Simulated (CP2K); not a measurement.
# C 1s spectrum of acetylacetylene

Acetylacetylene (C₄H₄O) as a free molecule: its C 1s excitations, computed by linear-response time-dependent DFT in CP2K (PBE with 45 % exact exchange, aug-cc-pVDZ basis) at a relaxed geometry; the core level is corrected by the GW2X method. Each line is drawn as a Gaussian of 0.5 eV full width. Dashed lines mark the ionisation thresholds.

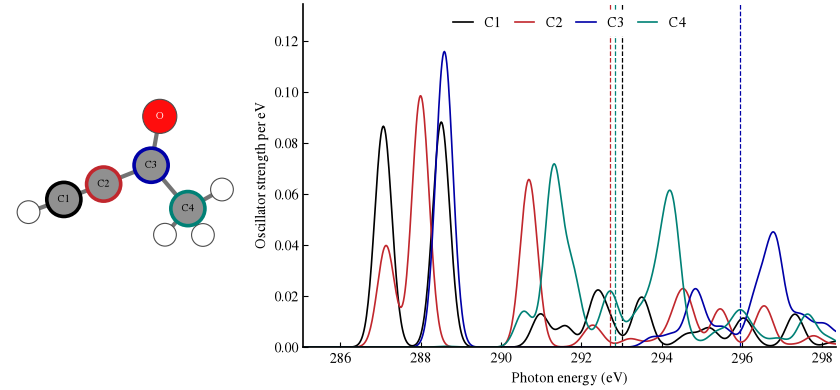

The first maxima lie at 287.1 eV for C1 (bonded to C and H), 287.1 eV for C2 (bonded to two C), 288.6 eV for C3 (bonded to two C and O) and 290.6 eV, a weak one, for C4 (bonded to C and three H). The level of C3 is the deepest: its ionisation energy, 295.9 eV, exceeds that of C2 by 3.2 eV. C 1s lines computed in this way lie anywhere from about right to 2.5 eV too high, depending on the molecule; vibrations are left out. Past the threshold the finite basis replaces the continuum by separate lines, which shouldn't be read one by one.

Cost of the run (CP2K, core-level spectrum, PBEh(45%), all-electron, C4H4O, 9 atoms, basis aug-cc-pVDZ): 29 s of wall time on 2 threads of Arm Neoverse V1, shared host.
